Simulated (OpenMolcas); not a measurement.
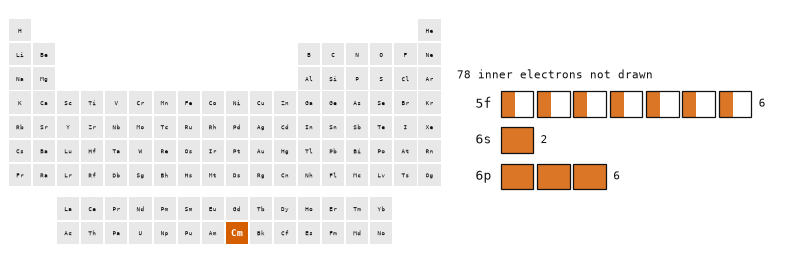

Left, the place of curium in the periodic table; right, the outer shells of the leading configuration of the lowest level: a box for each of the 2l + 1 orbitals, shaded by the share of the shell that is filled, with the electron count at the right.

## Multiconfigurational calculation for Cm⁴⁺ (part 1 of 2)

- system: Cm⁴⁺, among 8 point charges of −1 e at 2.72 Å, cube (Oh), whose field is part of the energies.
- method: state-averaged CASSCF, active space 6 electrons in the shell 5f, basis ANO-RCC-VTZP, DKH2 scalar Hamiltonian, spin-orbit coupling by RASSI with atomic mean-field integrals (OpenMolcas)

**Key numbers**

| quantity | value |
| --- | --- |
| outcome | converged |
| energy of the lowest spin-free term | −31194.73930 hartree |
| energy of the lowest spin-orbit level | −31194.81180 hartree |
| largest spread among components of a term | 0.0 cm⁻¹ |
| hardware | 1 thread of Arm Neoverse N1, 24 GiB of memory available, shared host |
| wall time | 2.7 min |

**Notes**

Without dynamic correlation the splittings between terms come out too large, often by 20 to 50 %. Caveats: high states of lower spin cut, order of 5f levels may be wrong; point charges have no covalency; spin-free states above about 40,000 cm⁻¹ are left out of the spin-orbit step.

**The input**
```
&GATEWAY
Coord
1

Cm 0.0 0.0 0.0
Basis=ANO-RCC-VTZP
Group=XYZ
NoMove
AngMom=0.0 0.0 0.0
AMFI
XField
4 Angstrom 0
1.570393 1.570393 1.570393 -1.000000
1.570393 1.570393 -1.570393 -1.000000
1.570393 -1.570393 1.570393 -1.000000
1.570393 -1.570393 -1.570393 -1.000000
&SEWARD
&RASSCF
FileOrb=start.orb
Symmetry=1
Spin=7
nActEl=6 0 0
Inactive=21 22
Ras2=0 7
CIRoot=7 7 1
SDav=7
CIMx=300
Iter=120 100
PrWF=0.3
OrbListing=Nothing
MaxOrb=0
>>> COPY $Project.JobIph JOB001
&RASSCF
FileOrb=start.orb
Symmetry=1
Spin=5
nActEl=6 0 0
Inactive=21 22
Ras2=0 7
CIRoot=140 140 1
SDav=140
CIMx=300
Iter=120 100
PrWF=0.3
OrbListing=Nothing
MaxOrb=0
CIOnly
>>> COPY $Project.JobIph JOB002
&RASSCF
FileOrb=start.orb
Symmetry=1
Spin=3
nActEl=6 0 0
Inactive=21 22
Ras2=0 7
CIRoot=162 162 1
SDav=588
CIMx=300
Iter=120 100
PrWF=0.3
OrbListing=Nothing
MaxOrb=0
CIOnly
>>> COPY $Project.JobIph JOB003
&RASSCF
FileOrb=start.orb
Symmetry=1
Spin=1
nActEl=6 0 0
Inactive=21 22
Ras2=0 7
CIRoot=162 162 1
SDav=490
CIMx=300
Iter=120 100
PrWF=0.3
OrbListing=Nothing
MaxOrb=0
CIOnly
>>> COPY $Project.JobIph JOB004
&RASSI
NrOfJobIphs=3 7 91 72
1 2 3 4 5 6 7
1 2 3 4 5 6 7 8 9 10 11 12 13 14 15 16 17 18 19 20 21 22 23 24 25 26 27
28 29 30 31 32 33 34 35 36 37 38 39 40 41 42 43 44 45 46 47 48 49 50 51
52 53 54 55 56 57 58 59 60 61 62 63 64 65 66 67 68 69 70 71 72 73 74 75
76 77 78 79 80 81 82 83 84 85 86 87 88 89 90 91
1 2 3 4 5 6 7 8 9 10 11 12 13 14 15 16 17 18 19 20 21 22 23 24 25 26 27
28 29 30 31 32 33 34 35 36 37 38 39 40 41 42 43 44 45 46 47 48 49 50 51
52 53 54 55 56 57 58 59 60 61 62 63 64 65 66 67 68 69 70 71 72
IphNames
JOB001
JOB002
JOB003
EJob
SpinOrbit
DIPRint=1.0
SOCoupling=1000.0
Subsets=2
Property=9
'ANGMOM' 1 'ANGMOM' 2 'ANGMOM' 3 'MLTPL  1' 1 'MLTPL  1' 2 'MLTPL  1' 3
'AMFI' 1 'AMFI' 2 'AMFI' 3
SOProperty=3
'ANGMOM' 1 'ANGMOM' 2 'ANGMOM' 3
```

The file start.orb holds starting orbitals from an earlier step. A driver script formed the levels outside the program, from RASSI's spin-orbit matrix and the active-space energies, averaged over the components of each term or state.

Run as:
```bash
OMP_NUM_THREADS=1 MOLCAS_MEM=2252 MOLCAS_PROJECT=a pymolcas a.inp > a.log  # once for each step of the input, in one work folder
```

**Log (extracts)**
```
--- SEWARD ---
Basis set label: CM.ANO-RCC...9S8P6D4F2G1H.

      Electronic valence basis set:
      ------------------
      Associated Effective Charge  96.000000 au
      Associated Actual Charge     96.000000 au
      Nuclear Model: Point charge

      Shell  nPrim  nBasis  Cartesian Spherical Contaminant
         s      26       9        X
         p      23       8        X
         d      17       6                 X
         f      13       4                 X
         g       5       2                 X
         h       3       1                 X
                  Relativistic Douglas-Kroll-Hess integrals:
                    - DKH order of Hamiltonian: 2
                    - DKH order of Properties : 0
                  Atomic mean-field integrals
--- RASSCF ---
Wave function specifications:
      -----------------------------

      Number of closed shell electrons          86
      Number of electrons in active shells       6
      Max number of holes in RAS1 space          0
      Max nr of electrons in RAS3 space          0
      Number of inactive orbitals               43
      Number of active orbitals                  7
      Number of secondary orbitals              70
      Spin quantum number                      3.0
      State symmetry                             1
Orbital specifications:
      -----------------------

      Symmetry species                           1   2
                                                ag  au
      Frozen orbitals                            0   0
      Inactive orbitals                         21  22
      Active orbitals                            0   7
      RAS1 orbitals                              0   0
      RAS2 orbitals                              0   7
      RAS3 orbitals                              0   0
      Secondary orbitals                        36  34
      Deleted orbitals                           0   0
      Number of basis functions                 57  63
      Number of CSFs                             7
      Number of root(s) required                 7
      Iter CI   SX   CI       RASSCF       Energy    max ROT     max BLB   max BLB  Level Ln srch  Step   QN
          iter iter root      energy       change     param      element    value   shift minimum  type update
 Nr of preliminary CI iterations:   1
      Total energies have been shifted. Add               -31000.00 au
        1   1   11    0  -194.51280992    0.00E+00   1.07E-01*  21  22 1  4.08E-01*  0.00   0.00    SX    NO
        2   1   12    0  -194.68600519   -1.73E-01*  5.76E-02   21  24 1 -1.85E-01*  0.00   0.00    SX    NO
        3   1   11    0  -194.71142106   -2.54E-02*  4.38E-02   21  24 1  1.14E-01*  0.00   0.00    SX    NO
        4   1   12    0  -194.72411230   -1.27E-02*  3.34E-02   21  24 1 -8.75E-02*  0.00   0.00    SX    NO
        5   1   11    0  -194.72991825   -5.81E-03*  1.33E-02   21  24 1  6.45E-02*  0.00   0.57    LS   YES
        6   1   10    0  -194.73800387   -8.09E-03*  1.82E-03   17  31 1 -3.89E-03*  0.00   1.08    QN   YES
        7   1    8    0  -194.73805686   -5.30E-05* -1.52E-04   26  49 2 -2.15E-04*  0.00   0.96    QN   YES
        8   1    7    0  -194.73805717   -3.11E-07*  5.31E-05   15  24 1  6.19E-05   0.00   0.87    QN   YES
        9   1    6    0  -194.73805718   -1.24E-08*  1.10E-05   26  32 2 -8.62E-06   0.00   0.89    QN   YES
       10   1    5    0  -194.73805718   -6.22E-10   9.39E-07   13  49 2  3.59E-06   0.00   0.86    QN   YES
      Convergence after 10 iterations
       11   1    5    0  -194.73805718    1.46E-11   9.39E-07   22  26 2 -3.06E-07   0.00   0.86    QN   YES
      Natural orbitals and occupation numbers for root  1
      sym 2:   1.000000  -0.000000   1.000000   1.000000   1.000000   1.000000   1.000000
      Natural orbitals and occupation numbers for root  2
      sym 2:   1.000000   1.000000   0.000000   1.000000   1.000000   1.000000   1.000000
      Natural orbitals and occupation numbers for root  3
      sym 2:   1.000000   1.000000   1.000000   1.000000   0.000000   1.000000   1.000000
::    RASSCF root number  1 Total energy: -31194.73930013
::    RASSCF root number  2 Total energy: -31194.73809729
::    RASSCF root number  3 Total energy: -31194.73809729
::    RASSCF root number  4 Total energy: -31194.73809729
::    RASSCF root number  5 Total energy: -31194.73760275
::    RASSCF root number  6 Total energy: -31194.73760275
::    RASSCF root number  7 Total energy: -31194.73760275
--- RASSCF ---
Wave function specifications:
      -----------------------------

      Number of closed shell electrons          86
      Number of electrons in active shells       6
      Max number of holes in RAS1 space          0
      Max nr of electrons in RAS3 space          0
      Number of inactive orbitals               43
      Number of active orbitals                  7
      Number of secondary orbitals              70
      Spin quantum number                      2.0
      State symmetry                             1
Orbital specifications:
      -----------------------

      Symmetry species                           1   2
                                                ag  au
      Frozen orbitals                            0   0
      Inactive orbitals                         21  22
      Active orbitals                            0   7
      RAS1 orbitals                              0   0
      RAS2 orbitals                              0   7
      RAS3 orbitals                              0   0
      Secondary orbitals                        36  34
      Deleted orbitals                           0   0
      Number of basis functions                 57  63
      Number of CSFs                           140
      Number of root(s) required               140
      Iter CI   SX   CI       RASSCF       Energy    max ROT     max BLB   max BLB  Level Ln srch  Step   QN
          iter iter root      energy       change     param      element    value   shift minimum  type update
 Nr of preliminary CI iterations:   1
        1   1    0    0-31194.55992919    0.00E+00   0.00E+00   27  43 2 -1.17E-02*  0.00   0.00    SX    NO
      Natural orbitals and occupation numbers for root  1
      sym 2:   0.834811   0.792343   0.810491   0.951527   0.815702   0.951437   0.843688
      Natural orbitals and occupation numbers for root  2
      sym 2:   0.899049   0.792343   0.785218   0.924535   0.929610   0.786474   0.882771
      Natural orbitals and occupation numbers for root  3
      sym 2:   0.931097   0.862762   0.816647   0.779004   0.789000   0.887355   0.934135
::    RASSCF root number  1 Total energy: -31194.64624734
::    RASSCF root number  2 Total energy: -31194.64624734
::    RASSCF root number  3 Total energy: -31194.64590423
::    RASSCF root number  4 Total energy: -31194.64590423
::    RASSCF root number  5 Total energy: -31194.64590423
::    RASSCF root number  6 Total energy: -31194.63577079
::    RASSCF root number  7 Total energy: -31194.63575404
::    RASSCF root number  8 Total energy: -31194.63575404
::    RASSCF root number  9 Total energy: -31194.63575404
::    RASSCF root number 10 Total energy: -31194.63574516
::    RASSCF root number 11 Total energy: -31194.63574516
::    RASSCF root number 12 Total energy: -31194.63479266
::    RASSCF root number 13 Total energy: -31194.63479266
::    RASSCF root number 14 Total energy: -31194.63479266
::    RASSCF root number 15 Total energy: -31194.63463741
::    RASSCF root number 16 Total energy: -31194.63463741
::    RASSCF root number 17 Total energy: -31194.63463741
::    RASSCF root number 18 Total energy: -31194.63434297
::    RASSCF root number 19 Total energy: -31194.63434297
::    RASSCF root number 20 Total energy: -31194.63428094
::    RASSCF root number 21 Total energy: -31194.63428094
::    RASSCF root number 22 Total energy: -31194.63428094
::    RASSCF root number 23 Total energy: -31194.62998631
::    RASSCF root number 24 Total energy: -31194.62998631
::    RASSCF root number 25 Total energy: -31194.62998631
::    RASSCF root number 26 Total energy: -31194.62961240
::    RASSCF root number 27 Total energy: -31194.62961240
::    RASSCF root number 28 Total energy: -31194.62939877
::    RASSCF root number 29 Total energy: -31194.62939877
::    RASSCF root number 30 Total energy: -31194.62939877
--- RASSCF ---
Wave function specifications:
      -----------------------------

      Number of closed shell electrons          86
      Number of electrons in active shells       6
      Max number of holes in RAS1 space          0
      Max nr of electrons in RAS3 space          0
      Number of inactive orbitals               43
      Number of active orbitals                  7
      Number of secondary orbitals              70
      Spin quantum number                      1.0
      State symmetry                             1
Orbital specifications:
      -----------------------

      Symmetry species                           1   2
                                                ag  au
      Frozen orbitals                            0   0
      Inactive orbitals                         21  22
      Active orbitals                            0   7
      RAS1 orbitals                              0   0
      RAS2 orbitals                              0   7
      RAS3 orbitals                              0   0
      Secondary orbitals                        36  34
      Deleted orbitals                           0   0
      Number of basis functions                 57  63
      Number of CSFs                           588
      Number of root(s) required               162
      Iter CI   SX   CI       RASSCF       Energy    max ROT     max BLB   max BLB  Level Ln srch  Step   QN
          iter iter root      energy       change     param      element    value   shift minimum  type update
 Nr of preliminary CI iterations:   1
        1   1    0    0-31194.55022163    0.00E+00   0.00E+00   26  42 2 -1.31E-02*  0.00   0.00    SX    NO
      Natural orbitals and occupation numbers for root  1
      sym 2:   0.879147   0.812626   0.856165   0.839358   0.856878   0.876771   0.879056
      Natural orbitals and occupation numbers for root  2
      sym 2:   0.841388   0.812573   0.877140   0.857338   0.878648   0.878809   0.854103
      Natural orbitals and occupation numbers for root  3
      sym 2:   0.854065   0.812570   0.878592   0.857201   0.877181   0.878836   0.841555
::    RASSCF root number  1 Total energy: -31194.56912365
::    RASSCF root number  2 Total energy: -31194.56912365
::    RASSCF root number  3 Total energy: -31194.56912365
::    RASSCF root number  4 Total energy: -31194.56769655
::    RASSCF root number  5 Total energy: -31194.56769655
::    RASSCF root number  6 Total energy: -31194.56769655
::    RASSCF root number  7 Total energy: -31194.56765639
::    RASSCF root number  8 Total energy: -31194.56765639
::    RASSCF root number  9 Total energy: -31194.56761414
::    RASSCF root number 10 Total energy: -31194.56761414
::    RASSCF root number 11 Total energy: -31194.56761414
::    RASSCF root number 12 Total energy: -31194.56759949
::    RASSCF root number 13 Total energy: -31194.56759949
::    RASSCF root number 14 Total energy: -31194.56759949
::    RASSCF root number 15 Total energy: -31194.56757258
::    RASSCF root number 16 Total energy: -31194.56736456
::    RASSCF root number 17 Total energy: -31194.56736456
::    RASSCF root number 18 Total energy: -31194.56736456
::    RASSCF root number 19 Total energy: -31194.56734804
::    RASSCF root number 20 Total energy: -31194.56734804
::    RASSCF root number 21 Total energy: -31194.56706524
::    RASSCF root number 22 Total energy: -31194.56706524
::    RASSCF root number 23 Total energy: -31194.56706524
::    RASSCF root number 24 Total energy: -31194.56705658
::    RASSCF root number 25 Total energy: -31194.56705658
::    RASSCF root number 26 Total energy: -31194.56705658
::    RASSCF root number 27 Total energy: -31194.56380009
::    RASSCF root number 28 Total energy: -31194.56380009
::    RASSCF root number 29 Total energy: -31194.56380009
::    RASSCF root number 30 Total energy: -31194.56376112
--- RASSCF ---
Wave function specifications:
      -----------------------------

      Number of closed shell electrons          86
      Number of electrons in active shells       6
      Max number of holes in RAS1 space          0
      Max nr of electrons in RAS3 space          0
      Number of inactive orbitals               43
      Number of active orbitals                  7
      Number of secondary orbitals              70
      Spin quantum number                      0.0
      State symmetry                             1
Orbital specifications:
      -----------------------

      Symmetry species                           1   2
                                                ag  au
      Frozen orbitals                            0   0
      Inactive orbitals                         21  22
      Active orbitals                            0   7
      RAS1 orbitals                              0   0
      RAS2 orbitals                              0   7
      RAS3 orbitals                              0   0
      Secondary orbitals                        36  34
      Deleted orbitals                           0   0
      Number of basis functions                 57  63
      Number of CSFs                           490
      Number of root(s) required               162
      Iter CI   SX   CI       RASSCF       Energy    max ROT     max BLB   max BLB  Level Ln srch  Step   QN
          iter iter root      energy       change     param      element    value   shift minimum  type update
 Nr of preliminary CI iterations:   1
        1   1    0    0-31194.50770901    0.00E+00   0.00E+00   26  42 2 -1.59E-02*  0.00   0.00    SX    NO
      Natural orbitals and occupation numbers for root  1
      sym 2:   0.850810   0.819582   0.875996   0.850810   0.875996   0.875996   0.850810
      Natural orbitals and occupation numbers for root  2
      sym 2:   0.885646   0.422918   0.973382   0.885646   0.973382   0.973382   0.885646
      Natural orbitals and occupation numbers for root  3
      sym 2:   1.050230   0.282294   1.013411   0.743897   0.989758   0.946137   0.974273
::    RASSCF root number  1 Total energy: -31194.53483765
::    RASSCF root number  2 Total energy: -31194.53448206
::    RASSCF root number  3 Total energy: -31194.53447364
::    RASSCF root number  4 Total energy: -31194.53447364
::    RASSCF root number  5 Total energy: -31194.53447364
::    RASSCF root number  6 Total energy: -31194.53446517
::    RASSCF root number  7 Total energy: -31194.53446517
::    RASSCF root number  8 Total energy: -31194.53446517
::    RASSCF root number  9 Total energy: -31194.53445667
::    RASSCF root number 10 Total energy: -31194.53394289
::    RASSCF root number 11 Total energy: -31194.53394289
::    RASSCF root number 12 Total energy: -31194.53394289
::    RASSCF root number 13 Total energy: -31194.53391333
::    RASSCF root number 14 Total energy: -31194.53391333
::    RASSCF root number 15 Total energy: -31194.53383295
::    RASSCF root number 16 Total energy: -31194.53383295
::    RASSCF root number 17 Total energy: -31194.53383295
::    RASSCF root number 18 Total energy: -31194.53370574
::    RASSCF root number 19 Total energy: -31194.53370574
::    RASSCF root number 20 Total energy: -31194.53370574
::    RASSCF root number 21 Total energy: -31194.53355167
::    RASSCF root number 22 Total energy: -31194.53355167
::    RASSCF root number 23 Total energy: -31194.53353788
::    RASSCF root number 24 Total energy: -31194.53353788
::    RASSCF root number 25 Total energy: -31194.53353788
::    RASSCF root number 26 Total energy: -31194.53351720
::    RASSCF root number 27 Total energy: -31194.52828970
::    RASSCF root number 28 Total energy: -31194.52828970
::    RASSCF root number 29 Total energy: -31194.52828970
::    RASSCF root number 30 Total energy: -31194.52828058
```

(Continued in part 2.)
